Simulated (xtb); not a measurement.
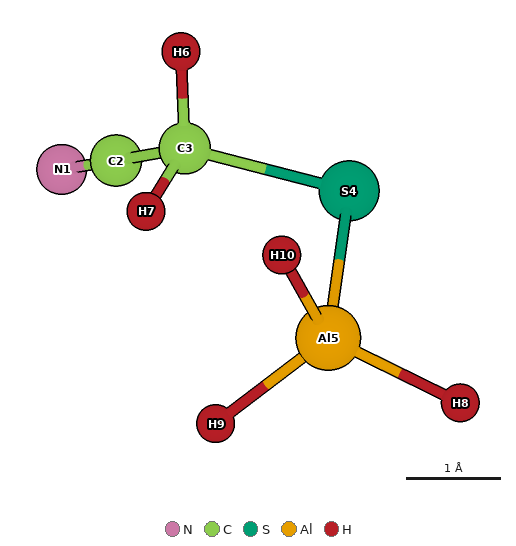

Figure 1. The structure as given in the input (ball-and-stick view, seen at a tilt; atoms are numbered from 1 in the order of the input). Sticks mark near contacts.

Energy and gradient calculation of C2H5AlNS (charge −1)

The run: energy and gradient calculation of C2H5AlNS, charge −1, SMILES N#CC[S][AlH3-]. Method and program: GFN1-xTB (xtb 6.7.1).

The geometry comes from this level: GFN2-xTB.

**The input (input.xyz)**
```
10

N     -2.830420     0.266240     1.549890
C     -1.746340     0.443380     1.218550
C     -0.404760     0.681120     0.799100
S     -0.357650     1.038040    -1.000780
Al     1.095850    -0.715000    -1.240430
H      0.006890     1.541180     1.334240
H      0.212260    -0.210040     0.988840
H      1.465650    -0.779100    -2.775020
H      0.276970    -1.955180    -0.642200
H      2.281550    -0.310660    -0.232190
```

Command:
```bash
xtb --gfn 1 --chrg -1 --grad -- input.xyz > run.log 2> xtb.err
```

**What the program printed**
```
* xtb version 6.7.1
   ID    Z sym.   atoms
    1    7 N      1
    2    6 C      2, 3
    3   16 S      4
    4   13 Al     5
    5    1 H      6-10

           -------------------------------------------------
          |                Calculation Setup                |
           -------------------------------------------------

          program call               : xtb --gfn 1 --chrg -1 --grad -- input.xyz
          coordinate file            : input.xyz
          omp threads                :                     1

           -------------------------------------------------
          |                 G F N 1 - x T B                 |
           -------------------------------------------------

      * Hamiltonian:
        H0-scaling (s, p, d)           1.850000    2.250000    2.000000
        zeta-weighting                 0.000000
      * Dispersion:
        s8                             2.400000
        a1                             0.630000
        a2                             5.000000
        s9                             0.000000
      * Repulsion:
        kExp                           1.500000
        rExp                           1.000000
      * Coulomb:
        alpha                          2.000000
        third order                    atomic
        anisotropic                    false
      * Halogen bond correction:
        rad-scale                      1.300000
        damping                        0.440000

          ...................................................
          :                      SETUP                      :
          :.................................................:
          :  # basis functions                  42          :
          :  # atomic orbitals                  40          :
          :  # shells                           22          :
          :  # electrons                        28          :
          :  # halogen bonds                     0          :
          :  max. iterations                   250          :
          :  Hamiltonian                  GFN1-xTB          :
          :  restarted?                      false          :
          :  GBSA solvation                  false          :
          :  PC potential                    false          :
          :  electronic temp.          300.0000000     K    :
          :  accuracy                    1.0000000          :
          :  -> integral cutoff          0.2500000E+02      :
          :  -> integral neglect         0.1000000E-07      :
          :  -> SCF convergence          0.1000000E-05 Eh   :
          :  -> wf. convergence          0.2000000E-04 e    :
          :  Broyden damping             0.4000000          :
          :  net charge                         -1          :
          :  unpaired electrons                  0          :
          ...................................................

 iter      E             dE          RMSdq      gap      omega  full diag
   1    -15.4141182 -0.154141E+02  0.709E+00    5.16       0.0  T
   2    -15.4997749 -0.856567E-01  0.428E+00    4.56       1.0  T
   3    -15.4954493  0.432565E-02  0.171E+00    3.25       1.0  T
   4    -15.5083062 -0.128569E-01  0.358E-01    3.27       1.0  T
   5    -15.5088984 -0.592260E-03  0.865E-02    3.52       1.0  T
   6    -15.5089450 -0.465912E-04  0.219E-02    3.57       1.4  T
   7    -15.5089463 -0.128006E-05  0.556E-03    3.58       5.7  T
   8    -15.5089464 -0.109966E-06  0.588E-04    3.58      53.8  T
   9    -15.5089464 -0.102157E-08  0.248E-04    3.58     127.3  T
  10    -15.5089464 -0.133051E-09  0.437E-05    3.58     723.5  T
  11    -15.5089464 -0.176907E-10  0.482E-06    3.58    6561.6  T

   *** convergence criteria satisfied after 11 iterations ***

         #    Occupation            Energy/Eh            Energy/eV
      -------------------------------------------------------------
         1        2.0000           -0.6572631             -17.8850
       ...           ...                  ...                  ...
         8        2.0000           -0.3361939              -9.1483
         9        2.0000           -0.3238312              -8.8119
        10        2.0000           -0.3079633              -8.3801
        11        2.0000           -0.2508003              -6.8246
        12        2.0000           -0.2487765              -6.7696
        13        2.0000           -0.2234474              -6.0803
        14        2.0000           -0.2102797              -5.7220 (HOMO)
        15                         -0.0788053              -2.1444 (LUMO)
        16                         -0.0713495              -1.9415
        17                          0.0006869               0.0187
        18                          0.0347741               0.9463
        19                          0.0587342               1.5982
       ...                                ...                  ...
        40                          1.4724633              40.0678
      -------------------------------------------------------------
                  HL-Gap            0.1314745 Eh            3.5776 eV
             Fermi-level           -0.1445425 Eh           -3.9332 eV

 SCC (total)                   0 d,  0 h,  0 min,  0.020 sec
 SCC setup                      ...        0 min,  0.000 sec (  0.280%)
 Dispersion                     ...        0 min,  0.000 sec (  0.109%)
 classical contributions        ...        0 min,  0.000 sec (  0.053%)
 integral evaluation            ...        0 min,  0.002 sec (  9.587%)
 iterations                     ...        0 min,  0.003 sec ( 16.363%)
 molecular gradient             ...        0 min,  0.005 sec ( 26.217%)
 printout                       ...        0 min,  0.000 sec (  0.771%)

         :::::::::::::::::::::::::::::::::::::::::::::::::::::
         ::                     SUMMARY                     ::
         :::::::::::::::::::::::::::::::::::::::::::::::::::::
         :: total energy             -15.338662450311 Eh    ::
         :: gradient norm              0.024554447936 Eh/a0 ::
         :: HOMO-LUMO gap              3.577602800905 eV    ::
         ::.................................................::
         :: SCC energy               -15.508946397641 Eh    ::
         :: -> electrostatic           0.124127216343 Eh    ::
         :: repulsion energy           0.174170354290 Eh    ::
         :: dispersion energy         -0.003886406961 Eh    ::
         :: halogen bond corr.         0.000000000000 Eh    ::
         :: add. restraining           0.000000000000 Eh    ::
         :: total charge              -1.000000000000 e     ::
         :::::::::::::::::::::::::::::::::::::::::::::::::::::

           -------------------------------------------------
          |                Property Printout                |
           -------------------------------------------------

    * Orbital Energies and Occupations

         #    Occupation            Energy/Eh            Energy/eV
      -------------------------------------------------------------
         1        2.0000           -0.6572631             -17.8850
         2        2.0000           -0.5999605             -16.3258
         3        2.0000           -0.4989662             -13.5776
         4        2.0000           -0.4190229             -11.4022
         5        2.0000           -0.4036807             -10.9847
         6        2.0000           -0.3700365             -10.0692
         7        2.0000           -0.3392922              -9.2326
         8        2.0000           -0.3361939              -9.1483
         9        2.0000           -0.3238312              -8.8119
        10        2.0000           -0.3079633              -8.3801
        11        2.0000           -0.2508003              -6.8246
        12        2.0000           -0.2487765              -6.7696
        13        2.0000           -0.2234474              -6.0803
        14        2.0000           -0.2102797              -5.7220 (HOMO)
        15                         -0.0788053              -2.1444 (LUMO)
        16                         -0.0713495              -1.9415
        17                          0.0006869               0.0187
        18                          0.0347741               0.9463
        19                          0.0587342               1.5982
        20                          0.1032978               2.8109
        21                          0.1281392               3.4868
        22                          0.1420800               3.8662
        23                          0.1451006               3.9484
        24                          0.1456931               3.9645
        25                          0.1540104               4.1908
       ...                                ...                  ...
        40                          1.4724633              40.0678
      -------------------------------------------------------------
                  HL-Gap            0.1314745 Eh            3.5776 eV
             Fermi-level           -0.1445425 Eh           -3.9332 eV

  Mulliken/CM5 charges         n(s)   n(p)   n(d)
     1N    -0.40673 -0.53329   1.673  3.733  0.000
     2C     0.21071  0.32428   1.085  2.704  0.000
     3C     0.00530 -0.07220   1.027  2.967  0.000
     4S    -0.28052 -0.28795   1.881  4.414 -0.015
     5Al    0.03449 -0.20796   1.206  1.419  0.341
     6H     0.01047  0.06811   0.990  0.000  0.000
     7H     0.05914  0.12400   0.941  0.000  0.000
     8H    -0.19956 -0.12430   1.200  0.000  0.000
     9H    -0.21201 -0.14018   1.212  0.000  0.000
    10H    -0.22128 -0.15053   1.221  0.000  0.000

Wiberg/Mayer (AO) data.
largest (>0.10) Wiberg bond orders for each atom

 ---------------------------------------------------------------------------
     #   Z sym  total        # sym  WBO       # sym  WBO       # sym  WBO
 ---------------------------------------------------------------------------
     1   7 N    2.974 --     2 C    2.799
     2   6 C    3.944 --     1 N    2.799     3 C    1.094
     3   6 C    3.993 --     2 C    1.094     6 H    0.962     7 H    0.921
                             4 S    0.916
     4  16 S    2.013 --     5 Al   0.928     3 C    0.916
     5  13 Al   3.578 --     4 S    0.928     8 H    0.856     9 H    0.854
                            10 H    0.852
     6   1 H    1.030 --     3 C    0.962
     7   1 H    1.025 --     3 C    0.921
     8   1 H    0.961 --     5 Al   0.856
     9   1 H    0.955 --     5 Al   0.854
    10   1 H    0.950 --     5 Al   0.852
 ---------------------------------------------------------------------------

Topologies differ in total number of bonds
Writing topology from bond orders to xtbtopo.mol

 dipole moment from electron density (au)
     X       Y       Z
   0.5604   0.5693   1.4406  total (Debye):    4.187

           -------------------------------------------------
          | TOTAL ENERGY              -15.338662450311 Eh   |
          | GRADIENT NORM               0.024554447936 Eh/α |
          | HOMO-LUMO GAP               3.577602800905 eV   |
           -------------------------------------------------

------------------------------------------------------------------------
------------------------------------------------------------------------
 total:
 *  cpu-time:     0 d,  0 h,  0 min,  0.018 sec
 * ratio c/w:     0.658 speedup
 SCF:
 *  cpu-time:     0 d,  0 h,  0 min,  0.011 sec
 * ratio c/w:     0.536 speedup
```

**Standard error**
```
normal termination of xtb
```

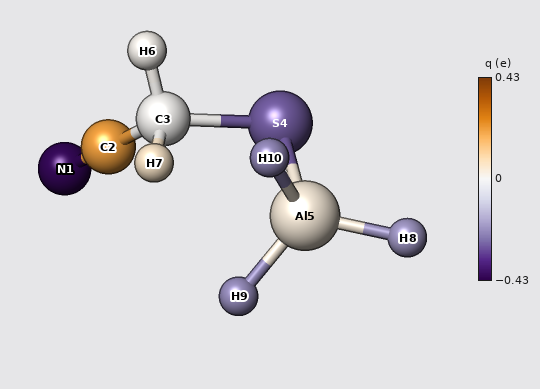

Figure 2. Mulliken charges, as the colour of each atom (ball-and-stick view, seen at a tilt; atoms are numbered from 1 in the order of the input). By element: N −0.41, C +0.01 to +0.21, S −0.28, Al +0.03 and H −0.22 to +0.06 e.

**Key numbers**

```json
{"quantity": "outcome", "value": "converged"}
{"quantity": "electrons treated", "value": "28"}
{"quantity": "total energy", "value": "−15.338662 hartree"}
{"quantity": "dispersion energy", "value": "−0.003886 hartree"}
{"quantity": "basis functions", "value": "42"}
{"quantity": "largest force", "value": "0.712 eV/Å"}
{"quantity": "HOMO", "value": "−5.72 eV"}
{"quantity": "LUMO", "value": "−2.14 eV"}
{"quantity": "hardware", "value": "1 thread of Intel Xeon (Granite Rapids), 128 GiB of memory available, shared host"}
{"quantity": "peak memory", "value": "0.068 GiB"}
```
